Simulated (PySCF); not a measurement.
```csv
atom,x (Å),y (Å),z (Å)
C,-3.4391,-0.0491,1.2522
C,-2.1641,0.0634,0.9323
C,-1.3707,-0.9499,0.1765
C,-0.8184,-0.3336,-1.0899
C,0.4421,-0.8650,-1.6758
C,0.4435,0.4864,-0.9809
Al,1.4256,0.3454,0.7497
N,3.2811,1.0317,0.0439
Cl,1.1793,1.5795,2.3640
H,-4.0140,-0.9253,0.9970
H,-3.9651,0.7237,1.7868
H,-1.6061,0.9564,1.1950
H,-1.9803,-1.8295,-0.0462
H,-0.5112,-1.2600,0.7922
H,-1.5883,-0.0015,-1.7803
H,0.5357,-0.9102,-2.7524
H,0.9174,-1.6924,-1.1628
H,0.4686,1.3238,-1.6825
H,1.9434,-1.0826,1.0938
H,3.2695,2.0171,-0.2101
H,3.5582,0.4933,-0.7715
H,3.9826,0.8980,0.7680
```

Geometry: GFN2-xTB.

Method: PBE0/pcSseg-1, SCF density, gas phase, non-relativistic (PySCF 2.14.0).

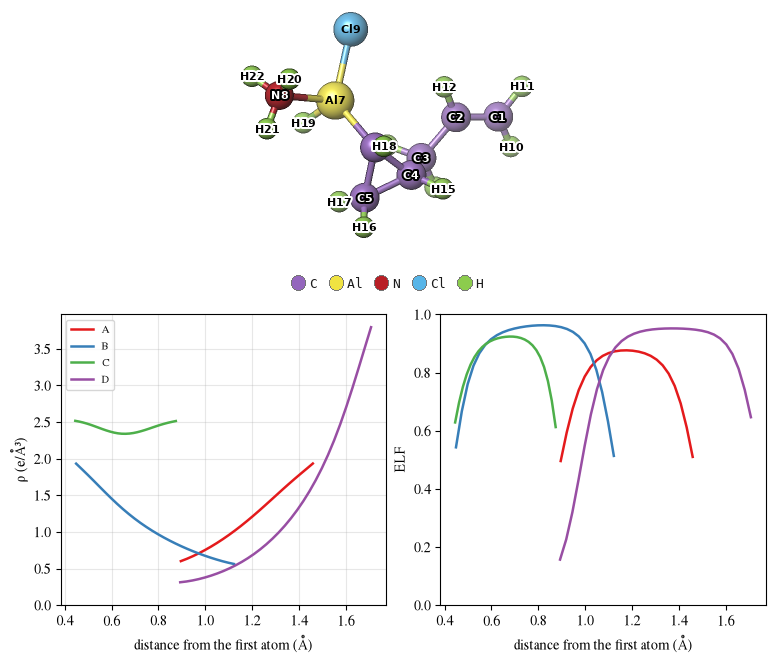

C6H13AlClN. Electron density and electron localisation function along straight lines between neighbouring atoms. The curves leave out the atomic cores. The structure is drawn too.

> Which curve belongs to which contact (Al–Cl, Al–N, C–Al and C–C)? The first atom named is at distance zero.

Curve A: Al–Cl (2.05 Å): ρ at the midpoint is about 0.8 e/Å³; the ELF peaks at about 0.90 in the valence shell of Cl, 0.9 Å from its nucleus, and is about 0.80 at the midpoint. Curve B: C–Al (1.99 Å): the density is about 0.68 e/Å³ at the midpoint; the ELF peaks at about 0.95 between the atoms: a polar covalent bond. Curve C: C–C (1.32 Å): ρ is about 2.3 e/Å³ halfway; the ELF peaks at about 0.90 between the atoms; a short, multiple covalent bond. Curve D: Al–N (2.10 Å): ρ at the midpoint is about 0.43 e/Å³; the ELF peaks at about 0.95 in the valence shell of N, 0.7 Å from its nucleus, and is about 0.75 at the midpoint.

Time and hardware: the PBE0/pcSseg-1 NMR shielding run behind this (22 atoms in its input) took 74 s on one thread of Arm Neoverse V1, with a peak memory of 1 GiB. The host was shared with other jobs, which can slow a run.
